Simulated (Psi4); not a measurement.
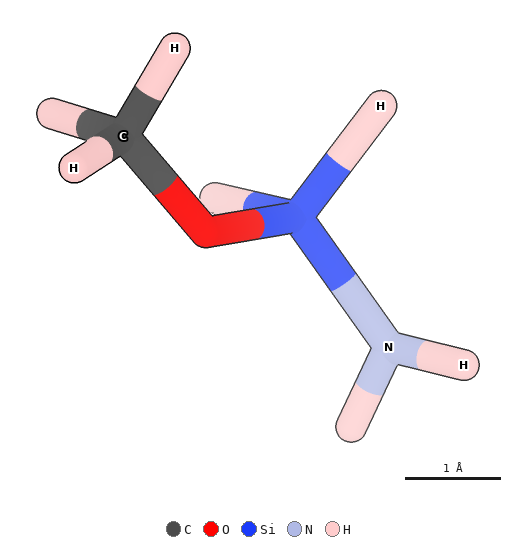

Figure 1. The structure as given in the input (stick view, seen at a tilt). Bond lengths as drawn: C–H 1.09 to 1.10 Å, C–O 1.41 Å, H–N 1.01 Å, H–Si 1.49 Å, N–Si 1.70 Å and O–Si 1.65 Å.

**Energy and gradient calculation, with input and output: CH7NOSi**

The run: energy and gradient calculation of CH7NOSi. Method and program: HF/6-31G*, RHF (Psi4 1.11).

The geometry comes from this level: PBE0-D4/def2-TZVP.

**The input (job.dat)**
```
memory 1600 mb

molecule {
  C     -0.655300     1.711900     0.500200
  O     -0.610600     0.508700    -0.227100
  Si     0.533800    -0.642700     0.054300
  N      0.344700    -2.006900    -0.943700
  H      0.258400     2.302900     0.362300
  H     -1.501500     2.301200     0.142400
  H     -0.790700     1.531800     1.573800
  H      0.421900    -1.079900     1.472300
  H      1.874600    -0.055000    -0.212100
  H     -0.403400    -2.661100    -0.783300
  H      0.593600    -1.968000    -1.918400
  symmetry c1
}

set basis 6-31G*
set reference rhf
set scf_type df
set guess sap

energy_value, wavefunction = gradient('scf', return_wfn=True)
print_variables()
```

Run as:
```bash
psi4 -n 1 job.dat job.out
```

**The program's output**
```
Psi4 1.11 release

gradient() will perform analytic gradient computation.

   => Loading Basis Set <=

    Name: 6-31G*
    Role: ORBITAL
    Keyword: BASIS

         ---------------------------------------------------------
                                   SCF
                              RHF Reference
                        1 Threads,   1525 MiB Core
         ---------------------------------------------------------

  ==> Geometry <==

    Molecular point group: c1
    Full point group: C1

    Geometry (in Angstrom), charge = 0, multiplicity = 1:

       Center              X                  Y                   Z               Mass
    ------------   -----------------  -----------------  -----------------  -----------------
         C           -0.688888244624     1.932974713164     0.612930745098    12.000000000000
         O           -0.644188244624     0.729774713164    -0.114369254902    15.994914619570
         SI           0.500211755376    -0.421625286836     0.167030745098    27.976926534650
         N            0.311111755376    -1.785825286836    -0.830969254902    14.003074004430
         H            0.224811755376     2.523974713164     0.475030745098     1.007825032230
         H           -1.535088244624     2.522274713164     0.255130745098     1.007825032230
         H           -0.824288244624     1.752874713164     1.686530745098     1.007825032230
         H            0.388311755376    -0.858825286836     1.585030745098     1.007825032230
         H            1.841011755376     0.166074713164    -0.099369254902     1.007825032230
         H           -0.436988244624    -2.440025286836    -0.670569254902     1.007825032230
         H            0.560011755376    -1.746925286836    -1.805669254902     1.007825032230

  Running in c1 symmetry.

  Rotational constants: A =      0.67060  B =      0.10398  C =      0.09620 [cm^-1]
  Rotational constants: A =  20104.01675  B =   3117.36821  C =   2884.00788 [MHz]
  Nuclear repulsion =  180.915586265184970

  Charge       = 0
  Multiplicity = 1
  Electrons    = 42
  Nalpha       = 21
  Nbeta        = 21

  ==> Algorithm <==

  SCF Algorithm Type is DF.
  DIIS enabled.
  MOM disabled.
  Fractional occupation disabled.
  Guess Type is SAP.
  Energy threshold   = 1.00e-08
  Density threshold  = 1.00e-08
  Integral threshold = 1.00e-12

  ==> Primary Basis <==

  Basis Set: 6-31G*
    Blend: 6-31G*
    Number of shells: 40
    Number of basis functions: 78
    Number of Cartesian functions: 78
    Spherical Harmonics?: false
    Max angular momentum: 2

   => Loading Basis Set <=

    Name: (6-31G* AUX)
    Role: JKFIT
    Keyword: DF_BASIS_SCF

  ==> Integral Setup <==

  DFHelper Memory: AOs need 0.028 GiB; user supplied 1.118 GiB.
  SCF_SUBTYPE=INCORE selected. In-core MEM_DF algorithm will be used.
  Using in-core AOs.

  ==> MemDFJK: Density-Fitted J/K Matrices <==

    J tasked:                   Yes
    K tasked:                   Yes
    wK tasked:                   No
    Memory [MiB]:              1144
    Algorithm:                 Core
    Schwarz Cutoff:           1E-12
    Mask sparsity (%):       1.2163
    Fitting Condition:        1E-10

   => Auxiliary Basis Set <=

  Basis Set: (6-31G* AUX)
    Blend: CC-PVDZ-JKFIT
    Number of shells: 171
    Number of basis functions: 548
    Number of Cartesian functions: 548
    Spherical Harmonics?: false
    Max angular momentum: 3

  Minimum eigenvalue in the overlap matrix is 8.8398263155E-03.
  Reciprocal condition number of the overlap matrix is 1.3773427548E-03.
    Using symmetric orthogonalization.

  ==> Pre-Iterations <==

  ==> SAP guess <==

   => Molecular Quadrature <=

    Radial Scheme          =       TREUTLER
    Pruning Scheme         =           NONE
    Nuclear Scheme         =       TREUTLER

    Blocking Scheme        =         OCTREE
    BS radius alpha        =              1
    Pruning alpha          =              1
    Radial Points          =             75
    Spherical Points       =            302
    Total Points           =         237270
    Total Blocks           =           1819
    Max Points             =            256
    Max Functions          =             77
    Weights Tolerance      =       1.00E-15

   -------------------------------------------------------
    Irrep   Nso     Nmo     Nalpha   Nbeta   Ndocc  Nsocc
   -------------------------------------------------------
     A         78      78      21      21      21       0
   -------------------------------------------------------
    Total      78      78      21      21      21       0
   -------------------------------------------------------

  ==> Iterations <==

                           Total Energy        Delta E     RMS |[F,P]|

   @DF-RHF iter   1:  -458.57408503995129   -4.58574e+02   2.31205e-02 DIIS/ADIIS
   @DF-RHF iter   2:  -459.80569815977390   -1.23161e+00   1.25832e-02 DIIS/ADIIS
   @DF-RHF iter   3:  -460.21079031558224   -4.05092e-01   2.09600e-03 DIIS/ADIIS
   @DF-RHF iter   4:  -460.22075354604527   -9.96323e-03   5.24690e-04 DIIS/ADIIS
   @DF-RHF iter   5:  -460.22161062202838   -8.57076e-04   1.17621e-04 DIIS/ADIIS
   @DF-RHF iter   6:  -460.22167248651670   -6.18645e-05   3.93045e-05 DIIS
   @DF-RHF iter   7:  -460.22168065606974   -8.16955e-06   1.01175e-05 DIIS
   @DF-RHF iter   8:  -460.22168135062162   -6.94552e-07   3.37936e-06 DIIS
   @DF-RHF iter   9:  -460.22168143843817   -8.78165e-08   5.27094e-07 DIIS
   @DF-RHF iter  10:  -460.22168144090477   -2.46661e-09   9.56823e-08 DIIS
   @DF-RHF iter  11:  -460.22168144097594   -7.11680e-11   1.89666e-08 DIIS
   @DF-RHF iter  12:  -460.22168144097952   -3.58114e-12   5.21191e-09 DIIS
  Energy and wave function converged.

  ==> Post-Iterations <==

    Orbital Energies [Eh]
    ---------------------

    Doubly Occupied:

       1A    -68.786614     2A    -20.546838     3A    -15.538763
       4A    -11.276564     5A     -6.137901     6A     -4.245037
       7A     -4.244718     8A     -4.244361     9A     -1.343367
      10A     -1.134108    11A     -0.924417    12A     -0.724550
      13A     -0.660175    14A     -0.630270    15A     -0.626031
      16A     -0.609890    17A     -0.532882    18A     -0.487961
      19A     -0.462450    20A     -0.426016    21A     -0.412980

    Virtual:

      22A      0.174314    23A      0.194792    24A      0.248732
      25A      0.257110    26A      0.291413    27A      0.294979
      28A      0.322390    29A      0.331578    30A      0.334394
      31A      0.348491    32A      0.420776    33A      0.428521
      34A      0.528316    35A      0.587198    36A      0.748566
      37A      0.750468    38A      0.807144    39A      0.810907
      40A      0.895181    41A      0.897564    42A      0.962116
      43A      1.003743    44A      1.080847    45A      1.121950
      46A      1.125361    47A      1.199016    48A      1.210819
      49A      1.219644    50A      1.227108    51A      1.262734
      52A      1.315631    53A      1.349163    54A      1.399876
      55A      1.407556    56A      1.454492    57A      1.496797
      58A      1.524284    59A      1.790694    60A      1.801397
      61A      1.970093    62A      2.024410    63A      2.180365
      64A      2.203636    65A      2.396479    66A      2.431268
      67A      2.482929    68A      2.484026    69A      2.700179
      70A      2.708751    71A      2.740632    72A      2.771870
      73A      3.008167    74A      3.144671    75A      3.309300
      76A      4.129428    77A      4.266006    78A      4.656402

    Final Occupation by Irrep:
              A
    DOCC [    21 ]
    NA   [    21 ]
    NB   [    21 ]

  @DF-RHF Final Energy:  -460.22168144097952

   => Energetics <=

    Nuclear Repulsion Energy =            180.9155862651849702
    One-Electron Energy =                -994.2827504655614348
    Two-Electron Energy =                 353.1454827593969412
    Total Energy =                       -460.2216814409795234

Computation Completed

Properties will be evaluated at   0.000000,   0.000000,   0.000000 [a0]

Properties computed using the SCF density matrix

 Multipole Moments:

 ------------------------------------------------------------------------------------
     Multipole            Electronic (a.u.)      Nuclear  (a.u.)        Total (a.u.)
 ------------------------------------------------------------------------------------

 L = 1.  Multiply by 2.5417464519 to convert [e a0] to [Debye]
 Dipole X            :         -0.3436437            0.2110706           -0.1325732
 Dipole Y            :         -1.7153626            1.7989020            0.0835394
 Dipole Z            :         -1.3975416            1.3424450           -0.0550967
 Magnitude           :                                                    0.1661027

 ------------------------------------------------------------------------------------

	total time  =          1 seconds =       0.02 minutes

         ------------------------------------------------------------
                                   SCF GRAD
         ------------------------------------------------------------

  ==> Geometry <==

    Molecular point group: c1
    Full point group: C1

    Geometry (in Angstrom), charge = 0, multiplicity = 1:

       Center              X                  Y                   Z               Mass
    ------------   -----------------  -----------------  -----------------  -----------------
         C           -0.688888244624     1.932974713164     0.612930745098    12.000000000000
         O           -0.644188244624     0.729774713164    -0.114369254902    15.994914619570
         SI           0.500211755376    -0.421625286836     0.167030745098    27.976926534650
         N            0.311111755376    -1.785825286836    -0.830969254902    14.003074004430
         H            0.224811755376     2.523974713164     0.475030745098     1.007825032230
         H           -1.535088244624     2.522274713164     0.255130745098     1.007825032230
         H           -0.824288244624     1.752874713164     1.686530745098     1.007825032230
         H            0.388311755376    -0.858825286836     1.585030745098     1.007825032230
         H            1.841011755376     0.166074713164    -0.099369254902     1.007825032230
         H           -0.436988244624    -2.440025286836    -0.670569254902     1.007825032230
         H            0.560011755376    -1.746925286836    -1.805669254902     1.007825032230

  Nuclear repulsion =  180.915586265184970

  ==> Basis Set <==

  Basis Set: 6-31G*
    Blend: 6-31G*
    Number of shells: 40
    Number of basis functions: 78
    Number of Cartesian functions: 78
    Spherical Harmonics?: false
    Max angular momentum: 2

  ==> DFJKGrad: Density-Fitted SCF Gradients <==

    Gradient:                    1
    J tasked:                  Yes
    K tasked:                  Yes
    wK tasked:                  No
    Integrals threads:           1
    Memory [MiB]:             1144
    Schwarz Cutoff:          1E-12
    Fitting Condition:       1E-10

   => Auxiliary Basis Set <=

  Basis Set: (6-31G* AUX)
    Blend: CC-PVDZ-JKFIT
    Number of shells: 171
    Number of basis functions: 548
    Number of Cartesian functions: 548
    Spherical Harmonics?: false
    Max angular momentum: 3

  -Total Gradient:
     Atom            X                  Y                   Z
    ------   -----------------  -----------------  -----------------
       1        0.001733168507    -0.003525235720    -0.000748640559
       2       -0.001419141874    -0.006189625133    -0.005216627406
       3       -0.003372542463    -0.002658952018    -0.004513939018
       4        0.003701285996     0.008618966498     0.008613869873
       5        0.005665453343     0.004433992715    -0.000388225023
       6       -0.005417915055     0.004205255441    -0.002011339154
       7       -0.000857701912    -0.000391482602     0.007201183648
       8       -0.000752860847    -0.001649498488     0.004467857198
       9        0.004259147694     0.001804833675    -0.001350232126
      10       -0.006129582875    -0.005347309664     0.001963452958
      11        0.002590689485     0.000699055296    -0.008017360390

	total time  =          1 seconds =       0.02 minutes

  Variable Map:
  ----------------------------------------------------------------------------
  "CURRENT ENERGY"           =>    -460.221681440980
  "CURRENT REFERENCE ENERGY" =>    -460.221681440980
  "DD SOLVATION ENERGY"      =>       0.000000000000
  "HF KINETIC ENERGY"        =>     459.668082257054
  "HF POTENTIAL ENERGY"      =>    -919.889763698034
  "HF TOTAL ENERGY"          =>    -460.221681440980
  "HF VIRIAL RATIO"          =>       2.001204345495
  "NUCLEAR REPULSION ENERGY" =>     180.915586265185
  "ONE-ELECTRON ENERGY"      =>    -994.282750465561
  "PCM POLARIZATION ENERGY"  =>       0.000000000000
  "PE ENERGY"                =>       0.000000000000
  "SCF ITERATION ENERGY"     =>    -460.221681440980
  "SCF ITERATIONS"           =>      12.000000000000
  "SCF TOTAL ENERGY"         =>    -460.221681440980
  "TWO-ELECTRON ENERGY"      =>     353.145482759397
  "XC GRID RADIAL POINTS"    =>      75.000000000000
  "XC GRID SPHERICAL POINTS" =>     302.000000000000
  "XC GRID TOTAL POINTS"     =>  237270.000000000000

  Array Variable Map:
  ----------------------------------------------------------------------------
  "CURRENT DIPOLE"           =>      -0.132573179454 ... -0.055096658310 1 by 3
  "CURRENT GRADIENT"         =>       0.001733168507 ... -0.008017360390 11 by 3
  "HF TOTAL GRADIENT"        =>       0.001733168507 ... -0.008017360390 11 by 3
  "SCF DIPOLE"               =>      -0.132573179454 ... -0.055096658310 1 by 3
  "SCF TOTAL ENERGIES"       =>    -458.574085039951 ... -460.221681440980 1 by 12
  "SCF TOTAL GRADIENT"       =>       0.001733168507 ... -0.008017360390 11 by 3

    Psi4 run time: 0:00:01.44
```

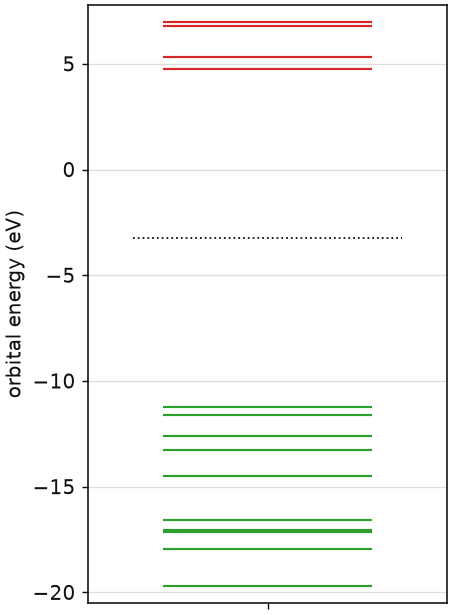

Figure 2. Orbital energies near the frontier; the dotted line parts filled from empty levels, and levels within 0.02 eV of each other stand side by side. Highest filled −11.24 eV, lowest empty 4.74 eV, 15.98 eV apart.

**Summary**

| quantity | value |
| --- | --- |
| outcome | converged |
| total energy | −460.221681 hartree |
| basis functions | 78 |
| largest force | 0.655 eV/Å |
| HOMO | −11.24 eV |
| LUMO | 4.74 eV |
| dipole moment | 0.42 D |
| hardware | 1 thread of Intel Xeon (Granite Rapids), 16 GiB of memory available, shared host |
| wall time | 2.2 s |
| peak memory | 0.24 GiB |
